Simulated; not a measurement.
# A thicker film of BaZrO3 (001), BaO faces from four thinner ones

In a field along its normal an insulating film takes a dipole p. Written as a length, p/(ε₀AE), it should grow by 1 − 1/ε for each ångström added.

Set-up. Plane waves with PAW datasets (the program's set soft_2), PBEsol; perovskite films relaxed at a bulk in-plane lattice constant near the measured one, then held in weak fields of both signs with a dipole correction (A is the cell's area, E the outer field).

| run | distance between the outer atoms (Å) | p/(ε₀AE) (Å) |
| --- | --- | --- |
| 2 units | 8.333 | 9.006 |
| 3 units | 12.511 | 12.304 |
| 4 units | 16.688 | 15.628 |
| 5 units | 20.864 | 18.957 |
| 6 units | 25.041 | ? |

**Question.** What value belongs in the row marked “?”, and how far can the other rows tell?

A least-squares line through the 4 rows shown has slope 0.7943 and intercept 2.3778; no row lies more than 0.011 Å off it. That slope means ε = 1/(1 − 0.7943) = 4.86. At 25.041 it gives 0.7943 × 25.041 + 2.3778 = 22.268 Å, beyond the rows fitted. Rounding and scatter of the rows alone allow about ±0.019 Å there.

The run itself gives 22.288 Å: a miss of +0.020 Å, or 0.1 % of the value. The length is met to within 1 %, though ε is more sensitive than the length: the two thickest films give ε = 4.94.

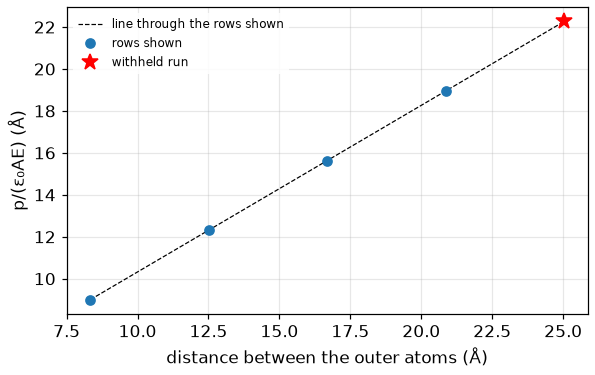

The fit and the withheld run.

**Limits.** This is the electronic response alone. A unit is one step of the cut along the normal (a plane, a pair of planes or a cell), and the layers relax along it, away from their bulk spacing where the functional's lattice constant differs from the one held.

Wall times in the study that this comes from, which may hold more runs than are used here (PBEsol, k-mesh 6×6×1, cutoff 420 eV), all on 4 threads of Arm Neoverse V2, shared host:

| run | formula | atoms | runs | wall time |
| --- | --- | --- | --- | --- |
| relaxation of atoms | Ba3Zr2O7 | 12 | 3 | 33 to 38 s each |
| SCF | Ba3Zr2O7 | 12 | 3 | 9.4 to 12 s each |
| relaxation of atoms | Ba4Zr3O10 | 17 | 1 | 63 s |
| SCF | Ba4Zr3O10 | 17 | 3 | 18 to 21 s each |
| relaxation of atoms | Ba5Zr4O13 | 22 | 3 | 1.9 min each |
| SCF | Ba5Zr4O13 | 22 | 3 | 29 to 36 s each |
| relaxation of atoms | Ba6Zr5O16 | 27 | 3 | 2.9 to 3 min each |
| SCF | Ba6Zr5O16 | 27 | 3 | 46 to 55 s each |
| relaxation of atoms | Ba7Zr6O19 | 32 | 1 | 3.6 min |
| SCF and DOS | Ba7Zr6O19 | 32 | 1 | 61 s |
| SCF | Ba7Zr6O19 | 32 | 2 | 72 to 74 s each |
